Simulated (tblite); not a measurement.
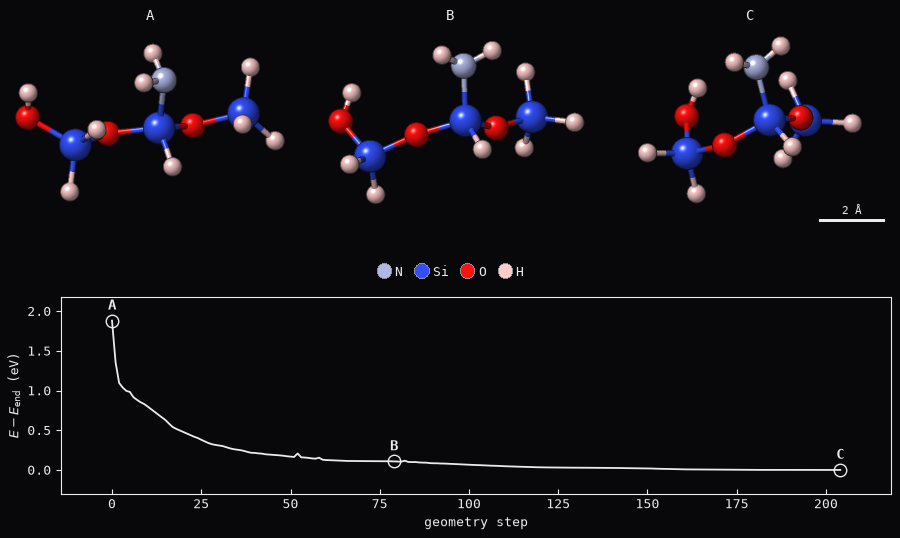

Frames of a relaxation of Si₃NH₉O₃, marked on the history of the run. The picture is a ball-and-stick view, seen at a tilt.

Computed with GFN2-xTB geometry optimisation, gas phase (tblite 0.8.0). 

What happens along the run?

After 204 geometry steps the energy has fallen by 1.880 eV. The largest move after the best rigid fit is that of an H atom, 2.93 Å. Largest moves by element: H 2.93 Å, O 2.31 Å, Si 1.64 Å, N 1.04 Å. Some distances before and after: Si–Si 2.744 → 3.115 Å, Si–Si 2.742 → 3.080 Å, O–Si 1.719 → 1.621 Å, O–Si 1.705 → 1.613 Å. Bond angles that change, for instance: Si–O–Si 106.4° → 148.5°, Si–O–Si 106.5° → 144.1°, Si–O–H 105.0° → 119.9°. Among other motions, groups turn about O–Si by about 175°, O–Si by about 165°, O–Si by about 155°. Cost: 1.9 s on 1 thread of Intel(R) Xeon(R) Platinum 8375C CPU @ 2.90GHz, on a shared host. From step 0 to 79: H atoms move most (1.82 Å), energy −1.772 eV. From step 79 to 204: an O atom moves most (1.57 Å), energy −0.108 eV.

```tsv
step	E − E(0), eV
0	0.0000
1	-0.5249
2	-0.7855
3	-0.8426
4	-0.8843
5	-0.8979
6	-0.9640
7	-0.9980
8	-1.0272
9	-1.0501
10	-1.0822
20	-1.4015
30	-1.5723
41	-1.6718
51	-1.7166
61	-1.7577
71	-1.7692
81	-1.7765
92	-1.7991
102	-1.8181
112	-1.8364
122	-1.8488
133	-1.8529
143	-1.8567
153	-1.8653
163	-1.8744
173	-1.8781
184	-1.8796
194	-1.8800
204	-1.8803
```
